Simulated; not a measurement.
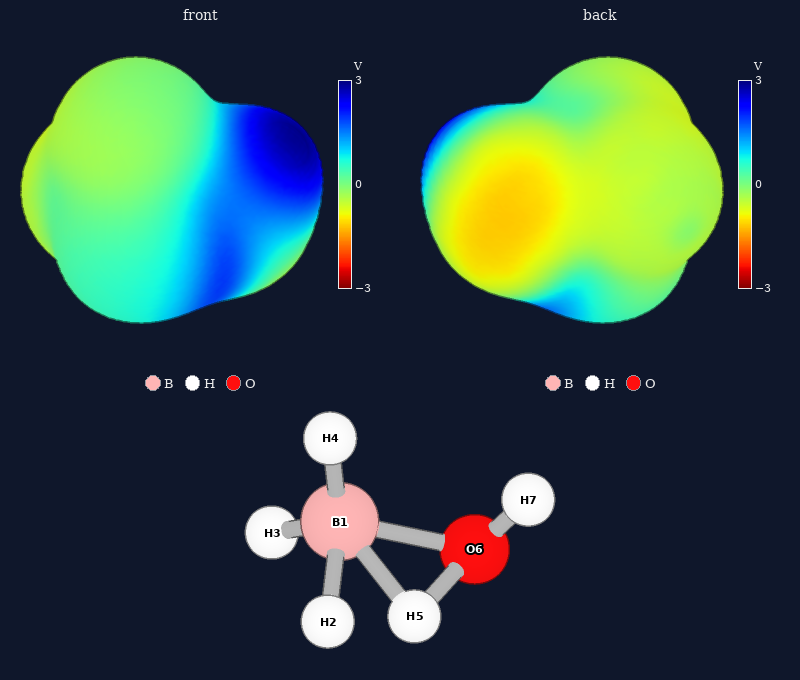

Figure. BH5O. The electrostatic potential painted on the density surface at 0.002 e/bohr³, seen from the front and from behind; the colour scale runs from red (negative) to blue (positive). The bare structure is drawn below in the same view.

A transition-state structure; geometry: PBE0-D4/def2-TZVP.

The calculation used RKS PBE0-D4/def2-TZVPP.

```yaml
atoms:
  - { symbol: B, position_ang: [-0.4886, 0.0009, -0.2182] }
  - { symbol: H, position_ang: [0.0230, -1.2261, -0.3309] }
  - { symbol: H, position_ang: [-0.8675, 0.3025, -1.3087] }
  - { symbol: H, position_ang: [-1.2496, -0.0399, 0.7046] }
  - { symbol: H, position_ang: [0.7611, -0.5641, -0.0551] }
  - { symbol: O, position_ang: [0.8930, 0.6766, 0.1319] }
  - { symbol: H, position_ang: [0.9285, 0.8502, 1.0766] }
```

**Which sites attract a positive test charge, and which a negative one?**

A positive charge is drawn to the negative regions and a negative charge to the positive ones. The most negative region (about −1.2 V) lies over O6, the most positive (about +2.9 V) over H7. O6 is a likely acceptor of a hydrogen bond.

Time and hardware: the PBE0-D4/def2-TZVPP run behind this (7 atoms in its input) took 1.1 s of wall time on 2 threads of Arm Neoverse V1. Launch command: `dft run in.yaml --threads 2 --pin off --events-out ev --progress --plain --max-ram 4352MiB`. The host was shared, so the time is rough. The program was a development build.
